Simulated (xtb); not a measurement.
# GFN-FF (symmetry threshold 0.01) run of SnHBrCl2 (SMILES [Cl][SnH]([Cl])[Br])

Wanted: an optimisation with harmonic vibrations of SnHBrCl2. 

The results are computed with xtb 6.7.1.

2 further runs of the same task are left out: 2 set aside as unsound or not needed.

## (1) The structure to begin with

SnHBrCl2 has 5 atoms, charge 0, and is taken as a singlet. SMILES: `[Cl][SnH]([Cl])[Br]`. All atoms were displaced at random from a relaxed shape. The run starts from this shape.

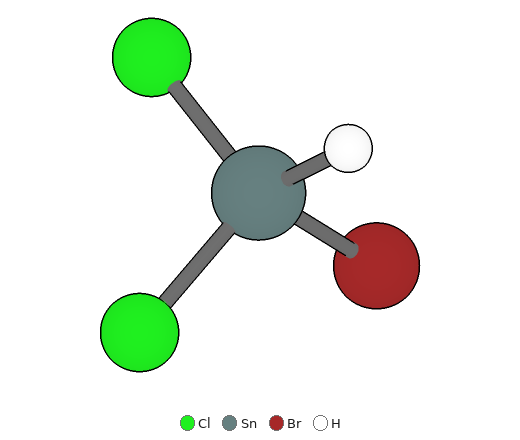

Viewed from a chosen angle; chlorine green, tin teal, bromine red, hydrogen white.

## (2) An optimisation with harmonic vibrations at GFN-FF (symmetry threshold 0.01)

Contents of detailed.inp:

```
$opt
   maxdispl=0.3
$thermo
   temp=77.0,298.15
$symmetry
   desy=0.01
$end
```

Contents of in.coord:

```
$coord angs
     0.1187970    -1.1264950     1.9895780  Cl
     0.1661560    -0.0096510    -0.0474900  Sn
     0.0751260     2.2022400     0.4448340  Cl
    -1.9236470    -0.6130500    -1.2940710  Br
     1.5469180    -0.4601920    -1.0813260  H
$end
```

Command:

```bash
xtb in.coord --chrg 0 -I detailed.inp --gff --molden -v --ohess tight --parallel 1 > run.log
```

Standard output:

```text
* xtb version 6.7.1
$$$$$$$$$$$$$$$$$$$$$$$$$$$$$$$$$$$$$$$$$$$$$$$$$$$$$$$$$$$$$$$$$$$$$$$$
 CONSTRAINTS & SCANS: DEBUG SECTION
$$$$$$$$$$$$$$$$$$$$$$$$$$$$$$$$$$$$$$$$$$$$$$$$$$$$$$$$$$$$$$$$$$$$$$$$
   ID    Z sym.   atoms
    1   17 Cl     1, 3
    2   50 Sn     2
    3   35 Br     4
    4    1 H      5
$$$$$$$$$$$$$$$$$$$$$$$$$$$$$$$$$$$$$$$$$$$$$$$$$$$$$$$$$$$$$$$$$$$$$$$$

           -------------------------------------------------
          |                Calculation Setup                |
           -------------------------------------------------

          program call               : xtb in.coord --chrg 0 -I detailed.inp --gff --molden -v --ohess tight --parallel 1
          coordinate file            : in.coord
          xtbhome directory          : .
          path for xtb               : <dir>
          xcontrol input file        : detailed.inp
          omp threads                :                     1

          entering GFN-FF setup routine... 5

          ==================== Thresholds ====================
          CN  :   150.00000
          rep :   500.00000
          disp:  2500.00000
          HB1 :   250.00000
          HB2 :   450.00000

          Pauling EN used:
          Z : 1  EN :  2.20
          Z :17  EN :  3.16
          Z :35  EN :  2.96
          Z :50  EN :  1.96
          electric field strengths (au): 0.000

           -------------------------------------------------
          |           Force Field Initialization            |
           -------------------------------------------------

          distances ...
          ----------------------------------------
          generating topology and atomic info file ...
          pair mat ...
          computing topology distances matrix with Floyd-Warshall algo ...
          making topology EEQ charges ...
          #fragments for EEQ constrain: 1
          ----------------------------------------
          generating topology and atomic info file ...
          pair mat ...
          computing topology distances matrix with Floyd-Warshall algo ...
          making topology EEQ charges ...
          #fragments for EEQ constrain: 1
          rings ...
          # BATM   0
          # H in HB   1

  atom   neighbors  erfCN metchar sp-hybrid imet pi  qest     coordinates
    1  Cl      1    0.97   0.00         0    0    0  -0.131    0.224494   -2.128767    3.759758
    2  Sn      4    3.45   0.03         3    0    0   0.304    0.313989   -0.018238   -0.089743
    3  Cl      1    0.97   0.00         0    0    0  -0.131    0.141968    4.161630    0.840614
    4  Br      1    0.97   0.00         0    0    0  -0.064   -3.635166   -1.158497   -2.445440
    5  H       1    0.93   0.02         0    0    0   0.022    2.923251   -0.869637   -2.043410

molecular fragment  # atoms  topo charge
       1             5            -0.000

          #atoms :   5
          #bonds :   4

 bond atoms        type  in ring    R      R0    piBO    fqq  kbond(tot)  alp
Cl Sn     1    2      1    0     2.324   2.087   0.000   1.047  -0.035   0.638
Sn Cl     2    3      1    0     2.268   2.087   0.000   1.047  -0.035   0.638
Sn Br     2    4      1    0     2.507   2.194   0.000   1.047  -0.044   0.586
Sn H      2    5      1    0     1.783   1.605   0.000   1.000  -0.072   0.475
          #angl  :   6

 angle atoms        phi0    phi      FC  pi rings
    2    3    1   109.500 106.120   0.194 F   0
    2    4    1   109.500 107.652   0.077 F   0
    2    4    3   109.500 108.013   0.077 F   0
    2    5    1   104.500 113.747   0.122 F   0
    2    5    3   104.500 113.795   0.122 F   0
    2    5    4   104.500 107.243   0.048 F   0
 torsion atoms        nrot   rings    phi0    phi      FC
 out-of-plane atoms          phi0    phi      FC
          #tors  :   0
          #nmol  :   1
          #optfrag :   1

 GFN-FF setup done.

           -------------------------------------------------
          |                   G F N - F F                   |
          |          A general generic force-field          |
          |                  Version 1.0.3                  |
           -------------------------------------------------
          Number of HB bonds (bound hydrogen)     18
          Number of HB bonds (unbound hydrogen)   0
          Number of XB bonds                      0

 E+G (total)                   0 d,  0 h,  0 min,  0.000 sec
 distance/D3 list               ...        0 min,  0.000 sec (  1.312%)
 non bonded repulsion           ...        0 min,  0.000 sec ( 20.723%)
 dCN                            ...        0 min,  0.000 sec (  2.786%)
 EEQ energy and q               ...        0 min,  0.000 sec ( 12.392%)
 D3                             ...        0 min,  0.000 sec ( 12.984%)
 EEQ gradient                   ...        0 min,  0.000 sec (  9.795%)
 bonds                          ...        0 min,  0.000 sec (  7.461%)
 bend and torsion               ...        0 min,  0.000 sec (  5.920%)
 bonded ATM                     ...        0 min,  0.000 sec (  0.689%)
 HB/XB (incl list setup)        ...        0 min,  0.000 sec ( 15.851%)

         :::::::::::::::::::::::::::::::::::::::::::::::::::::
         ::                     SUMMARY                     ::
         :::::::::::::::::::::::::::::::::::::::::::::::::::::
         :: total energy              -0.160428083766 Eh    ::
         :: gradient norm              0.035957962656 Eh/a0 ::
[... 43 lines left out ...]
          :   energy convergence         0.1000000E-05 Eh   :
          :   grad. convergence          0.8000000E-03 Eh/α :
[... 19 lines left out ...]
 * total energy  :    -0.1604281 Eh     change        0.0000000E+00 Eh
[... 7 lines left out ...]
 * total energy  :    -0.1641518 Eh     change       -0.3723713E-02 Eh
[... 7 lines left out ...]
 * total energy  :    -0.1646602 Eh     change       -0.5083833E-03 Eh
[... 7 lines left out ...]
 * total energy  :    -0.1649996 Eh     change       -0.3394218E-03 Eh
[... 7 lines left out ...]
 * total energy  :    -0.1651239 Eh     change       -0.1242637E-03 Eh
[... 7 lines left out ...]
 * total energy  :    -0.1651380 Eh     change       -0.1415609E-04 Eh
[... 7 lines left out ...]
 * total energy  :    -0.1651411 Eh     change       -0.3102746E-05 Eh
[... 7 lines left out ...]
 * total energy  :    -0.1651419 Eh     change       -0.7625476E-06 Eh
[... 4 lines left out ...]
   *** GEOMETRY OPTIMIZATION CONVERGED AFTER 8 ITERATIONS ***
[... 2 lines left out ...]
 total energy gain   :        -0.0047138 Eh       -2.9580 kcal/mol
[... 15 lines left out ...]
 final structure:
[... 26 lines left out ...]
          |                Final Singlepoint                |
[... 4 lines left out ...]
         :: total energy              -0.165141886520 Eh    ::
[... 38 lines left out ...]
molecular dipole:
[... 11 lines left out ...]
 * 3 selected distances

     #   Z          #   Z                                           value/Å
     1  17 Cl       2  50 Sn                                      2.3667447 (max)
     2  50 Sn       3  17 Cl                                      2.3662791
     2  50 Sn       5   1 H                                       1.6993944 (min)

 * 2 distinct bonds (by element types)

   Z      Z             #   av. dist./Å        max./Å        min./Å
Molecule has the following symmetry elements: (sigma)
It seems to be the Cs point group
   1 H   50 Sn          1     1.6993944     1.6993944     1.6993944
  17 Cl  50 Sn          2     2.3665119     2.3667447     2.3662791

           -------------------------------------------------
          |               Frequency Printout                |
           -------------------------------------------------
 projected vibrational frequencies (cm⁻¹)
eigval :       -0.00    -0.00    -0.00     0.00     0.00     0.00
eigval :       49.26    52.54    88.67   204.85   272.05   287.51
eigval :      338.95   430.26  1681.44
 reduced masses (amu)
   1: 80.83   2: 64.49   3: 72.58   4: 83.01   5: 55.53   6: 61.67   7: 63.25   8: 72.24
   9: 49.29  10: 83.09  11: 56.04  12: 58.41  13:  5.49  14:  3.65  15:  2.00
 IR intensities (km·mol⁻¹)
   1:  0.06   2:  0.04   3:  0.04   4:  0.01   5:  0.14   6:  0.17   7:  0.26   8:  1.46
   9:  0.72  10:  0.07  11:  0.02  12:  0.07  13:  0.08  14:  0.07  15: 19.94
 Raman intensities (Ä⁴*amu⁻¹)
   1:  0.00   2:  0.00   3:  0.00   4:  0.00   5:  0.00   6:  0.00   7:  0.00   8:  0.00
   9:  0.00  10:  0.00  11:  0.00  12:  0.00  13:  0.00  14:  0.00  15:  0.00
 output can be read by thermo (or use thermo option).
 writing <g98.out> molden fake output.
 recommended (thermochemical) frequency scaling factor: 1.0
           -------------------------------------------------
          |             Thermodynamic Functions             |
           -------------------------------------------------

cs  symmetry found (for desy threshold:  0.10E-01) used in thermo

          ...................................................
          :                      SETUP                      :
          :.................................................:
          :  # frequencies                           9      :
          :  # imaginary freq.                       0      :
          :  linear?                             false      :
          :  only rotor calc.                    false      :
          :  symmetry                               cs      :
          :  rotational number                       1      :
          :  scaling factor                  1.0300000      :
          :  rotor cutoff                   50.0000000 cm⁻¹ :
          :  imag. cutoff                  -20.0000000 cm⁻¹ :
          :.................................................:

    mode    ω/cm⁻¹     T·S(HO)/kcal·mol⁻¹    T·S(FR)/kcal·mol⁻¹   T·S(vib)
   ------------------------------------------------------------------------
       1     50.74    -1.42764 ( 51.47%)    -1.05202 ( 48.53%)    -1.24535
       2     54.12    -1.38967 ( 57.85%)    -1.03295 ( 42.15%)    -1.23930
       3     91.33    -1.08268 ( 91.76%)    -0.87797 (  8.24%)    -1.06581
       4    210.99    -0.60675 ( 99.69%)    -0.62998 (  0.31%)    -0.60683
       5    280.22    -0.45687 ( 99.90%)    -0.54593 (  0.10%)    -0.45696
       6    296.14    -0.42893 ( 99.92%)    -0.52956 (  0.08%)    -0.42901
   ------------------------------------------------------------------------

   temp. (K)  partition function   enthalpy   heat capacity  entropy
                                   cal/mol     cal/K/mol   cal/K/mol   J/K/mol
  77.00  VIB   3.23                  259.521      5.748      5.780
         ROT  0.116E+06              229.529      2.981     26.161
         INT  0.376E+06              489.049      8.729     31.941
         TR   0.565E+27              382.548      4.968     35.943
         TOT                         871.5970    13.6973    67.8838   284.0260

   temp. (K)  partition function   enthalpy   heat capacity  entropy
                                   cal/mol     cal/K/mol   cal/K/mol   J/K/mol
 298.15  VIB   217.                 2798.072     13.135     18.907
         ROT  0.886E+06              888.752      2.981     30.196
         INT  0.193E+09             3686.825     16.116     49.104
         TR   0.430E+28             1481.254      4.968     42.665
         TOT                        5168.0784    21.0838    91.7687   383.9602

       T/K    H(0)-H(T)+PV         H(T)/Eh          T*S/Eh         G(T)/Eh
   ------------------------------------------------------------------------
     77.00    0.138898E-02    0.938013E-02    0.832984E-02    0.105028E-02
    298.15    0.823586E-02    0.162270E-01    0.436023E-01   -0.273753E-01 (used)
   ------------------------------------------------------------------------

         :::::::::::::::::::::::::::::::::::::::::::::::::::::
         ::                  THERMODYNAMIC                  ::
         :::::::::::::::::::::::::::::::::::::::::::::::::::::
         :: total free energy          -0.192517153402 Eh   ::
         ::.................................................::
         :: total energy               -0.165141886520 Eh   ::
         :: zero point energy           0.007991147107 Eh   ::
         :: G(RRHO) w/o ZPVE           -0.035366413989 Eh   ::
         :: G(RRHO) contrib.           -0.027375266883 Eh   ::
         :::::::::::::::::::::::::::::::::::::::::::::::::::::

optimized geometry written to: xtbopt.coord

           -------------------------------------------------
          | TOTAL ENERGY               -0.165141886520 Eh   |
          | TOTAL ENTHALPY             -0.148914882203 Eh   |
          | TOTAL FREE ENERGY          -0.192517153402 Eh   |
          | GRADIENT NORM               0.000121004710 Eh/α |
           -------------------------------------------------
########################################################################
[WARNING] Runtime exception occurred
-1- gfnff_setup: Could not read topology file.
########################################################################

------------------------------------------------------------------------
 unit  open   action     filename
   10 false : read       detailed.inp
   10 false : read       in.coord
   10 false : read       detailed.inp
   10 false : read       <dir>
   10 false : written    gfnff_topo
   10 false : written    gfnff_charges
   10 false : written    xtbopt.log
   11 false : created    .xtboptok
   11 false : replaced   gfnff_charges
   10 false : written    hessian
   10 false : written    vibspectrum
   10  true : written    g98.out
   11 false : written    xtbopt.coord

------------------------------------------------------------------------
------------------------------------------------------------------------
 total:
 * wall-time:     0 d,  0 h,  0 min,  0.005 sec
 *  cpu-time:     0 d,  0 h,  0 min,  0.005 sec
 * ratio c/w:     0.987 speedup
 SCF:
 * wall-time:     0 d,  0 h,  0 min,  0.000 sec
 *  cpu-time:     0 d,  0 h,  0 min,  0.000 sec
 * ratio c/w:     0.998 speedup
 ANC optimizer:
 * wall-time:     0 d,  0 h,  0 min,  0.001 sec
 *  cpu-time:     0 d,  0 h,  0 min,  0.001 sec
 * ratio c/w:     0.954 speedup
 analytical hessian:
 * wall-time:     0 d,  0 h,  0 min,  0.001 sec
 *  cpu-time:     0 d,  0 h,  0 min,  0.001 sec
 * ratio c/w:     1.000 speedup
```

Standard error:

```text
normal termination of xtb
```

It also wrote vibspectrum:

```text
$vibrational spectrum
#  mode     symmetry     wave number   IR intensity    selection rules
#                         cm**(-1)      (km*mol⁻¹)        IR
     1                      -0.00         0.00000          -
     2                      -0.00         0.00000          -
     3                      -0.00         0.00000          -
     4                       0.00         0.00000          -
     5                       0.00         0.00000          -
     6                       0.00         0.00000          -
     7        a             49.26         0.25547         YES
     8        a             52.54         1.46259         YES
     9        a             88.67         0.71860         YES
    10        a            204.85         0.06942         YES
    11        a            272.05         0.02000         YES
    12        a            287.51         0.07471         YES
    13        a            338.95         0.08431         YES
    14        a            430.26         0.07431         YES
    15        a           1681.44        19.94165         YES
$end
```

Run time: 0.026 s. Hardware: 1 thread of Intel Xeon Platinum 8375C at 2.90GHz (Ice Lake), shared host.

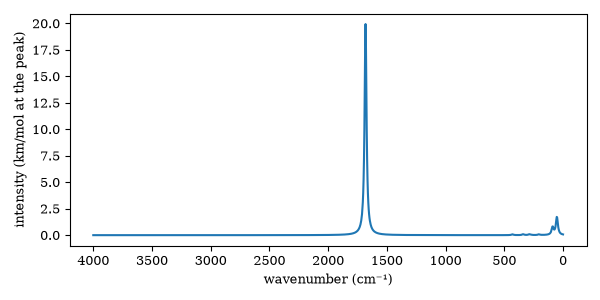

Harmonic infrared spectrum, unscaled, lines broadened by 10 cm⁻¹.

## (3) Results

At GFN-FF (symmetry threshold 0.01):

| quantity | value |
| --- | --- |
| steric energy (arbitrary zero) | -0.16514 Eh |
| dipole moment (from atomic charges) | 1.52 D |
| dispersion energy | -8.92 kJ/mol |
| lowest harmonic wavenumber | 49 cm⁻¹ |
| highest harmonic wavenumber | 1681 cm⁻¹ |
| zero-point energy | 21.0 kJ/mol |

**Reading.** At the final geometry: Bond lengths: Cl1–Sn2 2.367 Å, Sn2–Cl3 2.366 Å, Sn2–Br4 2.538 Å, Sn2–H5 1.699 Å. Angles: Cl1–Sn2–Cl3 111.1°, Cl1–Sn2–Br4 112.8°, Cl3–Sn2–Br4 112.8°, Cl1–Sn2–H5 105.7°, Cl3–Sn2–H5 105.7°, Br4–Sn2–H5 108.1°. All 9 modes are real, so the shape is a minimum at this level.
